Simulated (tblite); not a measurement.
## Frequency calculation, with input and output: C₅H₁₂BNSi₂

System: C₅H₁₂BNSi₂.
Method: GFN2-xTB harmonic vibrations, gas phase (tblite 0.8.0).

It belongs to a series of runs on one base structure; here: constitutional isomer.

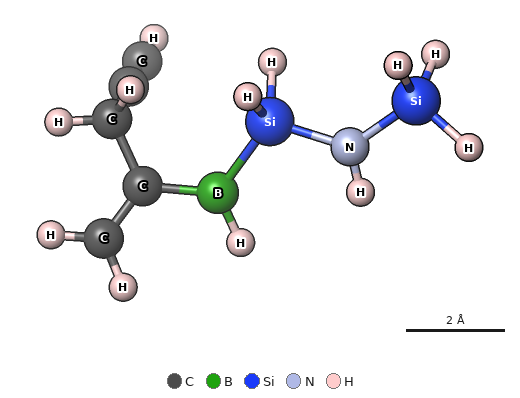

Fig. 1: The structure as given in the input (ball-and-stick view, seen at a tilt).

**The input**
```
{"job": {"kind": "ir", "xc": "GFN2-xTB", "basis": "xTB"}, "charge": 0, "multiplicity": 1}
C     -3.058358     1.392964    -1.120418
C     -2.596651     1.021634    -0.080936
C     -2.059372     0.524864     1.171092
C     -1.536690    -0.884814     0.980277
C     -2.148142    -1.887828     1.619963
B     -0.276036    -1.122547     0.113644
Si     1.003307     0.327400    -0.191333
N      2.440536    -0.280721    -0.965648
Si     3.793361     0.605854    -1.569452
H     -3.455432     1.741251    -2.026505
H     -1.244263     1.182672     1.485403
H     -2.848526     0.551979     1.929110
H     -2.974372    -1.731768     2.299299
H     -1.821005    -2.908410     1.508198
H     -0.119599    -2.206318    -0.310509
H      1.490448     1.014074     1.030528
H      0.489592     1.433577    -1.029624
H      2.419994    -1.254866    -1.215065
H      4.274915     1.487468    -0.507741
H      3.422512     1.406605    -2.741994
H      4.794862    -0.396126    -1.940278
```

The first line tells a small driver script what to run in tblite; the rest is the geometry in Å.

Machine: 1 CPU thread, shared host.

Run as:
```bash
OMP_NUM_THREADS=1 python <driver script> task.json out
```

**What the program printed**
```
mode    cm-1     km/mol
  1      17.5      0.65
  2      33.3      0.54
  3      44.3      0.17
  4      56.4      4.45
  5      67.5      6.69
  6      73.2      1.35
  7     120.3      0.25
  8     168.9      0.99
  9     182.0     31.89
 10     213.4     23.93
 11     286.8      1.19
 12     291.8      0.59
 13     354.6     38.91
 14     373.3      6.89
 15     432.1      0.55
 16     472.4      1.05
 17     560.9     30.01
 18     570.2     40.87
 19     631.5     42.26
 20     638.7     26.68
 21     644.2     24.64
 22     657.3      0.80
 23     676.0     36.13
 24     717.3     42.63
 25     720.1    249.88
 26     744.7    350.06
 27     764.3    191.81
 28     801.3    105.73
 29     814.5    221.48
 30     841.8    411.57
 31     851.1     32.76
 32     919.0     15.88
 33     935.6      4.72
 34     962.8     10.66
 35     982.5    330.40
 36    1017.3      5.97
 37    1077.4     13.70
 38    1139.7      2.14
 39    1205.5    300.62
 40    1252.4     19.65
 41    1275.0      1.69
 42    1413.5      2.40
 43    1438.5      6.53
 44    1631.6     30.76
 45    2073.8    384.34
 46    2120.9    178.85
 47    2207.5    425.94
 48    2238.7    337.40
 49    2264.0    277.03
 50    2294.5     18.86
 51    2609.5    116.43
 52    2941.4     35.24
 53    2956.3     27.96
 54    3062.5     43.51
 55    3110.2     34.09
 56    3398.3      4.38
 57    3491.9      0.39
```

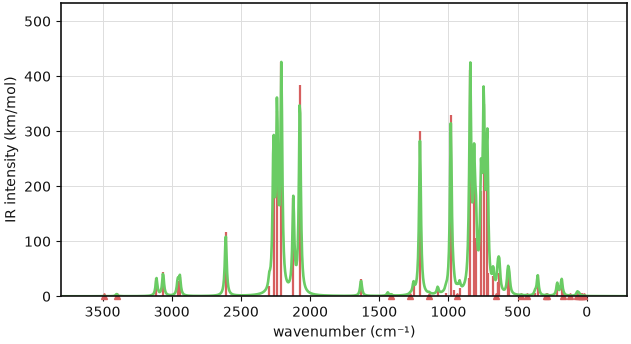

Fig. 2: Harmonic infrared spectrum, unscaled: sticks (degenerate modes added up, dark ones marked on the axis) with a Lorentzian envelope of 16 cm⁻¹ full width, scaled to the tallest stick. 57 modes from 18 to 3492 cm⁻¹, none imaginary. The strongest line is at 2208 cm⁻¹ (426 km/mol).

**Results in brief**

```json
{"quantity": "outcome", "value": "converged"}
{"quantity": "total energy", "value": "−662.7421 eV"}
{"quantity": "zero-point energy", "value": "91.2660 kcal/mol"}
{"quantity": "wall time", "value": "1.6 s"}
{"quantity": "peak memory", "value": "0.18 GiB"}
```

Hardware: one thread of Intel Xeon at 2.7 GHz. The machine was shared with other jobs.
